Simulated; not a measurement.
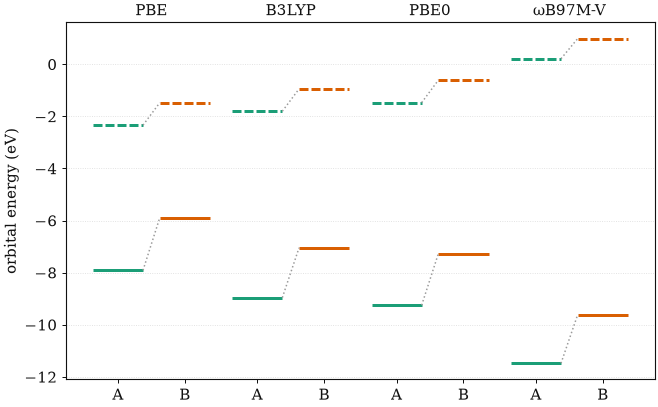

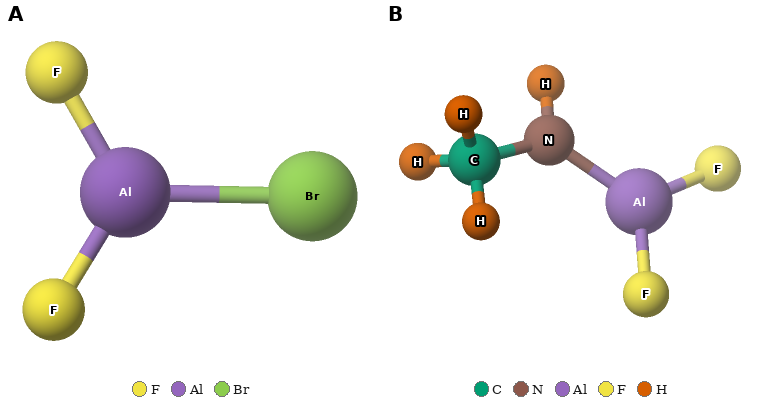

One change: A, AlBrF₂ (SMILES [F][Al]([F])[Br]), becomes B, CH₄AlF₂N (SMILES C[NH][Al]([F])[F]). Br on Al is replaced by CH₄N (bound through N). HOMO (solid) and LUMO (dashed) computed in def2-TZVPP at PBE0-D4/def2-TZVP geometries, both minima by their frequencies, gas phase. Empty levels above zero depend strongly on the basis.

Question: What does the change do to HOMO and LUMO?

Answer: PBE: the HOMO rises by 2.01 eV, the LUMO rises by 0.86 eV, and the separation goes from 5.57 to 4.42 eV. B3LYP: the HOMO rises by 1.91 eV, the LUMO rises by 0.86 eV, and the separation goes from 7.16 to 6.10 eV. PBE0: the HOMO rises by 1.98 eV, the LUMO rises by 0.87 eV, and the separation goes from 7.78 to 6.66 eV. ωB97M-V: the HOMO rises by 1.87 eV, the LUMO rises by 0.77 eV, and the separation goes from 11.69 to 10.60 eV.

Question: Do the functionals agree on the effect?

Answer: They agree on the direction for both levels; the HOMO shift lies between 1.87 and 2.01 eV and the LUMO shift between 0.77 and 0.87 eV, while the separations themselves differ by up to 6.2 eV between functionals.

Note: one conformer of each flexible molecule.
